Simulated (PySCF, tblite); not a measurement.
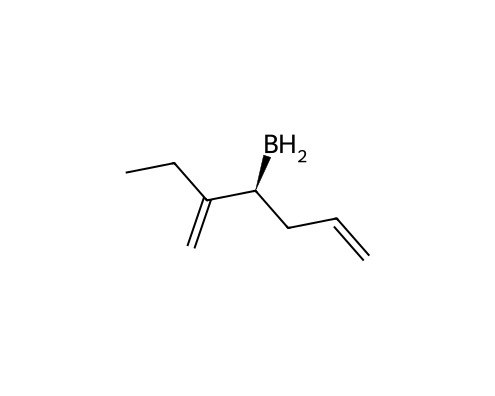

2D structure.

Question: Give its SMILES.

Answer: B[C@@H](CC=C)C(=C)CC

Question: What is the molecular formula?

Answer: C8H15B.

Question: An optimisation with GFN2-xTB gave a structure of which point group?

Answer: C1.

The parts below concern this one geometry. Atoms keep their numbers from picture to picture. Computed geometry: GFN2-xTB optimisation. A GFN2-xTB frequency run at this geometry shows a minimum.

## NMR shielding

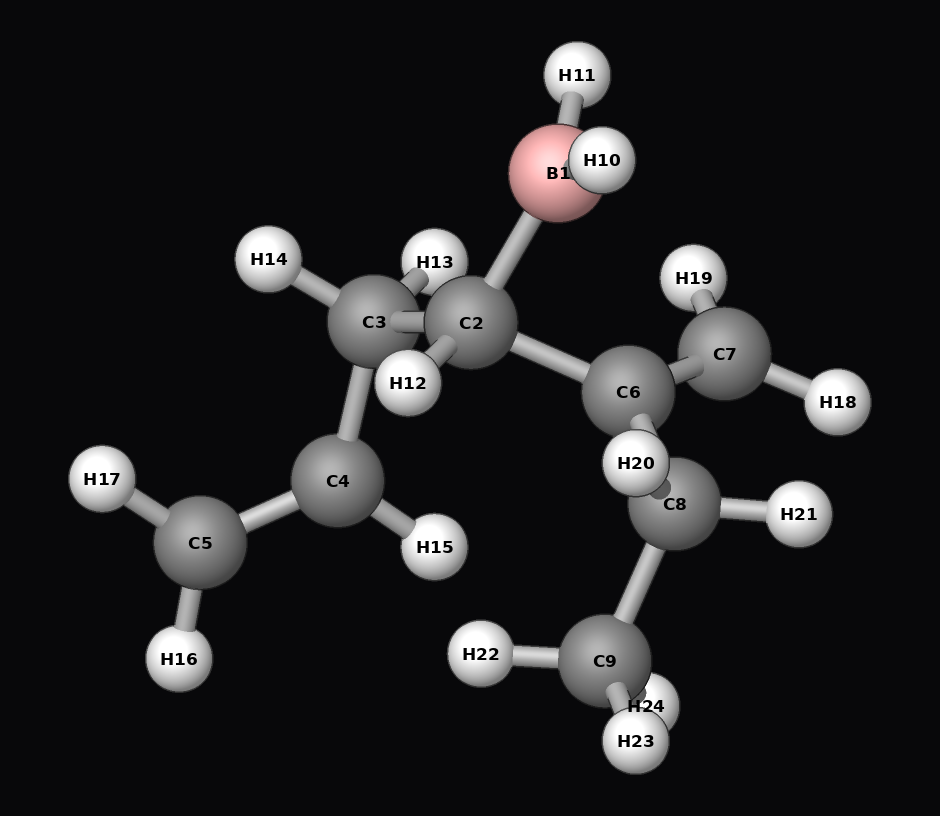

A GFN2-xTB frequency run at this geometry shows a minimum. Properties computed with GIAO PBE0/pcSseg-1 NMR shielding, non-relativistic, gas phase (PySCF 2.14.0). Principal shieldings σ11 ≤ σ22 ≤ σ33, span Ω = σ33 − σ11, skew κ = 3(σiso − σ22)/Ω.

Question: Which C atom has the most anisotropic shielding?

Answer: C4, with a span of 255 ppm.

Give the shielding tensors of the C atoms.

```csv
atom,σ11,σ22,σ33,σiso,Ω,κ
C2,103.8,141.5,154.6,133.3,50.8,−0.48
C3,127.3,140.0,160.8,142.7,33.5,0.24
C4,−90.9,39.5,164.3,37.7,255.2,−0.02
C5,−43.6,87.0,157.2,66.9,200.8,−0.30
C6,−68.5,39.1,162.1,44.2,230.6,0.07
C7,−62.6,66.7,161.3,55.2,223.9,−0.16
C8,129.8,140.7,173.4,148.0,43.5,0.50
C9,155.3,169.8,183.3,169.4,28.0,−0.04
```

Shieldings and span in ppm.

## Electronic properties

A GFN2-xTB frequency run at this geometry shows a minimum. Properties computed with PBE0/pcSseg-1, gas phase (PySCF 2.14.0).

Question: Give the dipole moment at this level.

Answer: 1.27 D.

Question: Give the LUMO energy (Kohn–Sham orbital) at this level.

Answer: −0.91 eV.

Question: What is the HOMO energy (Kohn–Sham orbital)?

Answer: −7.23 eV.

## Bond orders

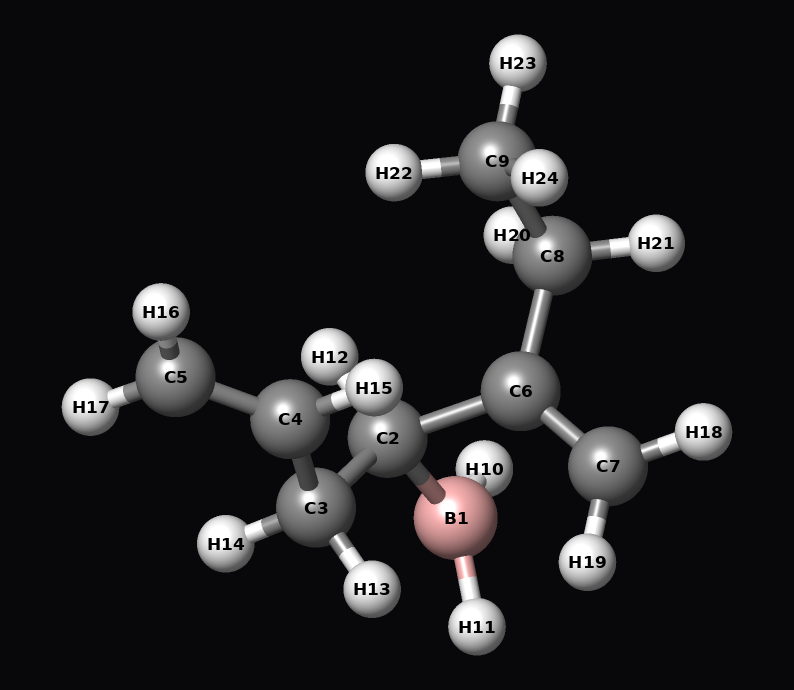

Every bond is drawn as one stick. A GFN2-xTB frequency run at this geometry shows a minimum. Method: PBE0/pcSseg-1 (PySCF 2.14.0).

Question: Which bond between heavy atoms has the highest Mayer bond order?

Answer: C4–C5, 1.99, at a length of 1.320 Å.

List the Mayer bond orders of B1–C2, C2–C3, C2–C6, C3–C4, C4–C5, C6–C7, C6–C8, C8–C9 (bonds between heavy atoms, one of each equivalent set).

```csv
bond,Mayer order,length (Å)
B1–C2,0.91,1.571
C2–C3,1.02,1.532
C2–C6,0.92,1.511
C3–C4,1.04,1.495
C4–C5,1.99,1.320
C6–C7,1.85,1.336
C6–C8,1.03,1.504
C8–C9,1.05,1.530
```

## Quadrupole coupling

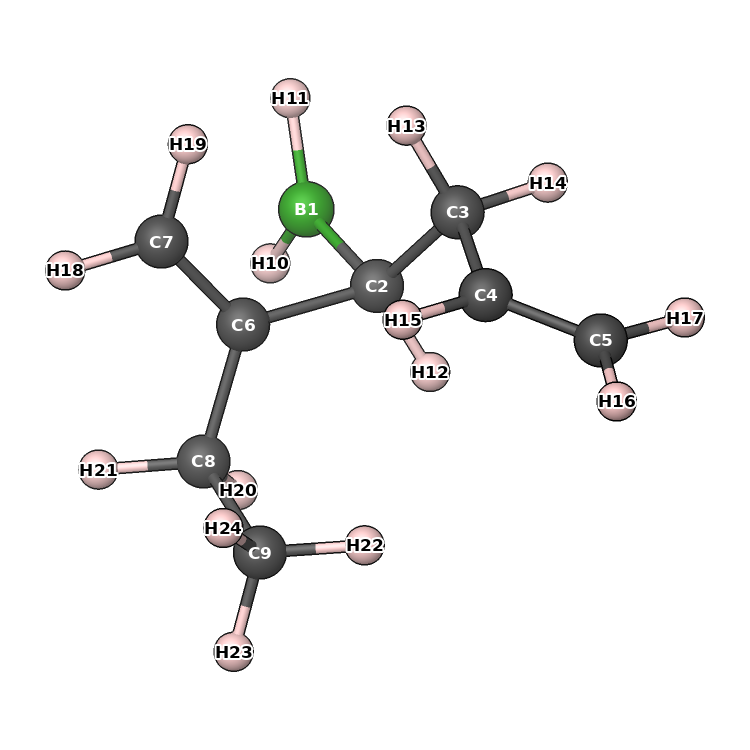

A GFN2-xTB frequency run at this geometry shows a minimum. Electric field gradients from the ground-state density, PBE0/pcSseg-1 (PySCF 2.14.0), non-relativistic apart from any core potentials.

Give the largest field-gradient component, the quadrupole coupling constant and the asymmetry for 11B at B1 (Q = 40.59 mb), 2H at H10 (Q = 2.86 mb), 2H at H11 (Q = 2.86 mb).

| atom | V_zz (a.u.) | e²qQ/h (MHz) | η |
| --- | --- | --- | --- |
| B1 | 0.559 | 5.34 | 0.10 |
| H10 | 0.244 | 0.164 | 0.09 |
| H11 | 0.247 | 0.166 | 0.10 |

The geometry is semi-empirical. Around B such bond lengths and angles can be off by a tenth of an ångström or more and by several degrees, and values that hang on the shape move with them.

Wall times with 24 atoms in the input: PBE0/pcSseg-1 NMR shielding in PySCF, 1.8 min, on one thread of Arm Neoverse N1. The hosts were shared with other jobs.
